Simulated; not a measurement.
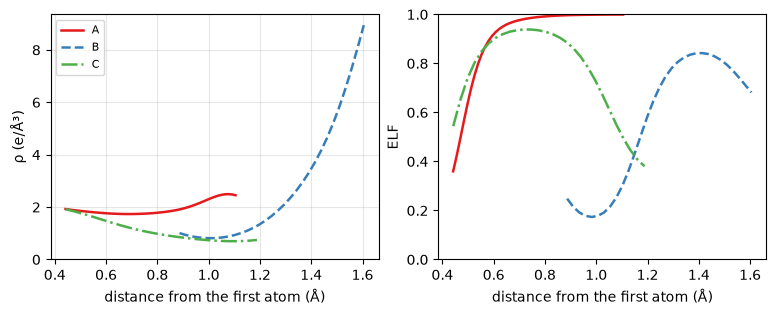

Figure. C3H9FHf (SMILES [CH3][Hf]([CH3])([CH3])[F]). Electron density and ELF along straight lines between neighbouring atoms. The curves leave out the atomic cores.

Geometry: PBE0-D4/def2-SVP; core potentials replace the inner electrons of Hf.

Method: isolated molecule in a Gaussian basis; Kohn-Sham density functional theory, functional PBE0.

Input file:

```
crystal:
  periodic: [false, false, false]
  atoms:
    - {symbol: C, position_ang: [-1.808848, 1.224629, -0.225318]}
    - {symbol: C, position_ang: [0.993906, 0.110371, 1.659047]}
    - {symbol: C, position_ang: [0.113420, -1.543204, -1.361687]}
    - {symbol: F, position_ang: [1.387461, 1.631159, -1.379562]}
    - {symbol: Hf, position_ang: [0.251223, 0.441104, -0.396763]}
    - {symbol: H, position_ang: [-1.915357, 1.905461, 0.639906]}
    - {symbol: H, position_ang: [-2.146604, 1.778228, -1.119663]}
    - {symbol: H, position_ang: [-2.518422, 0.389191, -0.070592]}
    - {symbol: H, position_ang: [1.418487, 1.017956, 2.124447]}
    - {symbol: H, position_ang: [0.167089, -0.234147, 2.309365]}
    - {symbol: H, position_ang: [1.777848, -0.669324, 1.689857]}
    - {symbol: H, position_ang: [-0.203571, -2.302661, -0.621502]}
    - {symbol: H, position_ang: [1.069977, -1.888148, -1.793691]}
    - {symbol: H, position_ang: [-0.634478, -1.551757, -2.176481]}
basis:
  gaussian: {orbitals: def2-SVPD}
hamiltonian: {xc: pbe0}
output: {forces: true, orbitals: {seedname: orbitals}}
```

Launched as:

```sh
dft run input.yaml --threads 2 --pin off --max-ram 6090MiB --events-out events.jsonl --progress --plain --runs-dir runs
```

Question: Which curve belongs to which contact (C–H, C–Hf and Hf–F)? The first atom named is at distance zero.

Answer: Curve A: C–H (1.10 Å): ρ at the midpoint is about 1.8 e/Å³; the ELF climbs to about 1 towards the hydrogen, as it does in any bond to H; an ordinary covalent bond to hydrogen. Curve B: Hf–F (1.92 Å): ρ is about 0.84 e/Å³ halfway; the ELF peaks at about 0.85 in the valence shell of F, 0.5 Å from its nucleus, and drops to about 0.15 between the two atoms. Curve C: C–Hf (2.21 Å): ρ is about 0.7 e/Å³ halfway; the ELF peaks at about 0.95 in the valence shell of C, 0.7 Å from its nucleus, and is about 0.50 at the midpoint.

Timing: the run behind this (14 atoms in its input) took 8.1 s of wall time on 2 threads of Arm Neoverse V1. The host was shared, and the program was a development build.
